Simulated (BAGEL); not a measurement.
**C2H7N (ethanamine): HF/STO-3G (density fitting with qzvpp-jkfit)**

Aim: the vertical singlet–triplet gap of C2H7N (ethanamine) at HF/STO-3G (density fitting with qzvpp-jkfit), from 2 runs. 

Program for the calculation: BAGEL 1.2.2.

1 further run of the same task is left out (set aside as unsound or not needed). Runs told in other sessions of the task aren't counted.

### 1 Starting point

C2H7N: 10 atoms, total charge 0, spin state singlet. SMILES: `CCN`. The shape is that of a PBE0-D4/def2-TZVP optimisation. This is one conformer, not always the lowest.

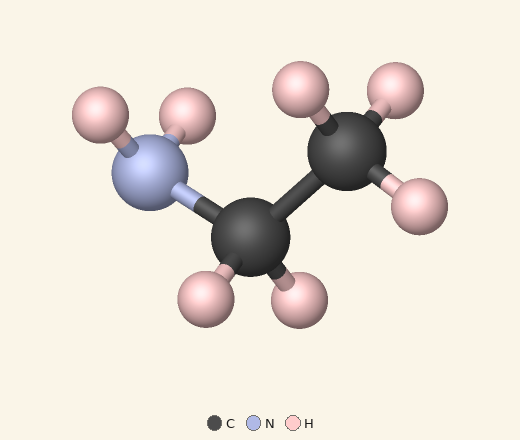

Viewed from a chosen angle; carbon dark grey, nitrogen light blue, hydrogen pink.

### 2 The energy at HF/STO-3G (density fitting with qzvpp-jkfit)

job.json reads:

```json
{ "bagel" : [

{
  "title" : "molecule",
  "basis" : "sto-3g",
  "df_basis" : "qzvpp-jkfit",
  "angstrom" : true,
  "geometry" : [
    { "atom" : "C", "xyz" : [   -0.786000,    0.493000,   -0.521100 ] },
    { "atom" : "C", "xyz" : [    0.079100,   -0.652700,   -0.018000 ] },
    { "atom" : "N", "xyz" : [    1.196800,   -0.274900,    0.831400 ] },
    { "atom" : "H", "xyz" : [   -1.603400,    0.130900,   -1.151600 ] },
    { "atom" : "H", "xyz" : [   -0.194800,    1.198600,   -1.112400 ] },
    { "atom" : "H", "xyz" : [   -1.227000,    1.045500,    0.313900 ] },
    { "atom" : "H", "xyz" : [    0.480900,   -1.211500,   -0.869300 ] },
    { "atom" : "H", "xyz" : [   -0.539300,   -1.362800,    0.540400 ] },
    { "atom" : "H", "xyz" : [    0.864200,    0.221000,    1.650200 ] },
    { "atom" : "H", "xyz" : [    1.812700,    0.361800,    0.339500 ] }
  ]
},
{
  "title" : "hf"
},
{
  "title" : "print",
  "file" : "orbitals.molden",
  "orbitals" : true
}

]}
```

Started as:

```console
$ BAGEL_NUM_THREADS=1 BAGEL job.json > job.out
```

Output:

```text
* using 1 threads per process

  ===============================================================
  ===============================================================

  *** Geometry ***

  { "atom" : "C", "xyz" : [     -1.485325,      0.931635,     -0.984736 ] },
  { "atom" : "C", "xyz" : [      0.149477,     -1.233424,     -0.034015 ] },
  { "atom" : "N", "xyz" : [      2.261624,     -0.519486,      1.571118 ] },
  { "atom" : "H", "xyz" : [     -3.029987,      0.247365,     -2.176209 ] },
  { "atom" : "H", "xyz" : [     -0.368119,      2.265026,     -2.102131 ] },
  { "atom" : "H", "xyz" : [     -2.318694,      1.975709,      0.593185 ] },
  { "atom" : "H", "xyz" : [      0.908769,     -2.289403,     -1.642739 ] },
  { "atom" : "H", "xyz" : [     -1.019129,     -2.575319,      1.021208 ] },
  { "atom" : "H", "xyz" : [      1.633101,      0.417629,      3.118426 ] },
  { "atom" : "H", "xyz" : [      3.425507,      0.683703,      0.641562 ] },

  Number of auxiliary basis functions:      353

  Since a DF basis is specified, we compute 2- and 3-index integrals:
    o Being stored without compression. Storage requirement is 0.001 GB

  Number of basis functions:       22
  Number of electrons      :       26

    * METHOD: MOLECULE                             0.17

  *** RHF ***

  === Nuclear Repulsion ===
    83.0578080470

      * DIIS with orbital gradients will be used.

  === RHF iteration (sto-3g) ===
      0       -132.58461129          0.01262692           0.01
      1       -132.61174120          0.00303386           0.01
      2       -132.61349809          0.00077167           0.01
      3       -132.61367536          0.00009384           0.01
      4       -132.61367993          0.00002191           0.01
      5       -132.61368018          0.00000243           0.01
      6       -132.61368018          0.00000051           0.01
      7       -132.61368018          0.00000007           0.01
      8       -132.61368018          0.00000002           0.01
      9       -132.61368018          0.00000000           0.01
    * SCF iteration converged.

    * Permanent dipole moment:
           (    0.283828,    -0.488374,     0.152913) a.u.

    * METHOD: HF                                   0.18

    * METHOD: PRINT                                0.00

  ===============================================================
```

Run time: 0.71 s. Hardware: 1 thread of Intel Xeon Platinum 8259CL at 2.50GHz (Skylake/Cascade Lake), shared host; peak memory 0.08 GiB.

### 3 The triplet

calc.json reads:

```json
{ "bagel": [

{
  "title": "molecule",
  "basis": "sto-3g",
  "df_basis": "qzvpp-jkfit",
  "angstrom": "true",
  "geometry": [
    { "atom": "C", "xyz": [      -0.786000,       0.493000,      -0.521100 ] },
    { "atom": "C", "xyz": [       0.079100,      -0.652700,      -0.018000 ] },
    { "atom": "N", "xyz": [       1.196800,      -0.274900,       0.831400 ] },
    { "atom": "H", "xyz": [      -1.603400,       0.130900,      -1.151600 ] },
    { "atom": "H", "xyz": [      -0.194800,       1.198600,      -1.112400 ] },
    { "atom": "H", "xyz": [      -1.227000,       1.045500,       0.313900 ] },
    { "atom": "H", "xyz": [       0.480900,      -1.211500,      -0.869300 ] },
    { "atom": "H", "xyz": [      -0.539300,      -1.362800,       0.540400 ] },
    { "atom": "H", "xyz": [       0.864200,       0.221000,       1.650200 ] },
    { "atom": "H", "xyz": [       1.812700,       0.361800,       0.339500 ] }
  ]
},

{
  "title": "uhf",
  "nopen": 2
},

{
  "title": "print",
  "file": "orbitals.molden",
  "orbitals": "true"
}

]}
```

Started as:

```console
$ BAGEL_NUM_THREADS=1 BAGEL calc.json > calc.out
```

Output:

```text
* using 1 threads per process

  ===============================================================
  ===============================================================

  *** Geometry ***

  { "atom" : "C", "xyz" : [     -1.485325,      0.931635,     -0.984736 ] },
  { "atom" : "C", "xyz" : [      0.149477,     -1.233424,     -0.034015 ] },
  { "atom" : "N", "xyz" : [      2.261624,     -0.519486,      1.571118 ] },
  { "atom" : "H", "xyz" : [     -3.029987,      0.247365,     -2.176209 ] },
  { "atom" : "H", "xyz" : [     -0.368119,      2.265026,     -2.102131 ] },
  { "atom" : "H", "xyz" : [     -2.318694,      1.975709,      0.593185 ] },
  { "atom" : "H", "xyz" : [      0.908769,     -2.289403,     -1.642739 ] },
  { "atom" : "H", "xyz" : [     -1.019129,     -2.575319,      1.021208 ] },
  { "atom" : "H", "xyz" : [      1.633101,      0.417629,      3.118426 ] },
  { "atom" : "H", "xyz" : [      3.425507,      0.683703,      0.641562 ] },

  Number of auxiliary basis functions:      353

  Since a DF basis is specified, we compute 2- and 3-index integrals:
    o Being stored without compression. Storage requirement is 0.001 GB

  Number of basis functions:       22
  Number of electrons      :       26

    * METHOD: MOLECULE                             0.12

  *** Open-shell HF ***

  === Nuclear Repulsion ===
    83.0578080470

      * DIIS with orbital gradients will be used.

  === UHF iteration (sto-3g) ===
      0       -132.08647790          0.01907806           0.01
      1       -132.13693702          0.00982507           0.01
      2       -132.15279591          0.00511265           0.01
      3       -132.16028859          0.00168812           0.02
      4       -132.16160206          0.00076832           0.02
      5       -132.16227596          0.00072875           0.02
      6       -132.16313259          0.00057352           0.02
      7       -132.16415358          0.00040914           0.02
      8       -132.16470809          0.00025380           0.02
      9       -132.16493705          0.00012225           0.02
     10       -132.16492529          0.00022426           0.02
     11       -132.16495215          0.00006664           0.02
     12       -132.16495552          0.00006404           0.02
     13       -132.16495857          0.00000926           0.02
     14       -132.16495873          0.00000361           0.02
     15       -132.16495876          0.00000121           0.02
     16       -132.16495876          0.00000060           0.02
     17       -132.16495876          0.00000020           0.01
     18       -132.16495876          0.00000012           0.01
     19       -132.16495876          0.00000006           0.01
     20       -132.16495876          0.00000004           0.01
     21       -132.16495876          0.00000002           0.01
     22       -132.16495876          0.00000001           0.01
     23       -132.16495876          0.00000001           0.01
    * SCF iteration converged.

    * S^2 (UHF) is 2.0140

    * Permanent dipole moment:
           (   -0.906061,    -0.481693,    -0.707346) a.u.

    * METHOD: UHF                                  0.41

    * METHOD: PRINT                                0.00

  ===============================================================
```

Run time: 0.87 s. Hardware: 1 thread of Intel Xeon Platinum 8259CL at 2.50GHz (Skylake/Cascade Lake), shared host; peak memory 0.08 GiB.

### 4 Outcome

At HF/STO-3G (density fitting with qzvpp-jkfit):

| quantity | value |
| --- | --- |
| singlet: total energy | -132.61368 Eh |
| singlet: dipole moment | 1.49 D |
| singlet: HOMO energy | -8.62 eV |
| singlet: LUMO energy | 16.54 eV |
| singlet: HOMO–LUMO gap | 25.16 eV |
| triplet: total energy | -132.16496 Eh |
| triplet: dipole moment | 3.17 D |
| triplet: ⟨S²⟩ | 2.014 |
| vertical energy of the triplet above the singlet | 12.210 eV |

**Reading.** At this shape the triplet lies 12.21 eV (1178 kJ/mol) above the singlet. In a minimal basis such a difference can be off by several eV, whatever the method.
